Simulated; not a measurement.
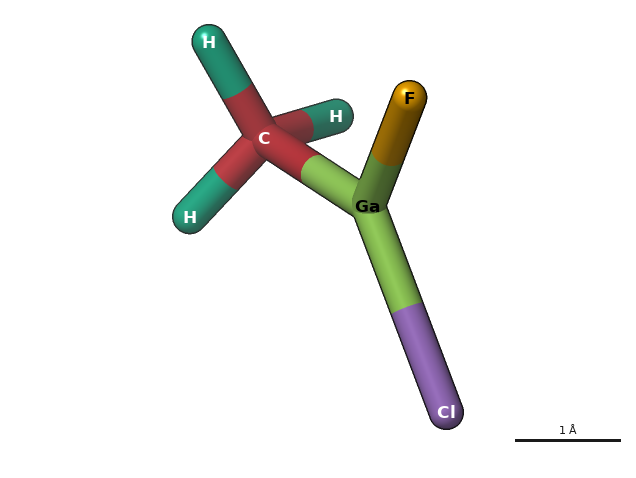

Source: calculation with the program.

Description:

It has 7 atoms: 1 carbon, 3 hydrogen, 1 chlorine, 1 fluorine and 1 gallium (CH3ClFGa). Coordination: 1 Ga trigonal planar; 1 C tetrahedral.

The PBE0-D4/def2-TZVP relaxation behind this (7 atoms in its input) took 11 s of wall time on 4 threads of Arm Neoverse V2. The host was shared, so the time is rough. The program was a development build.
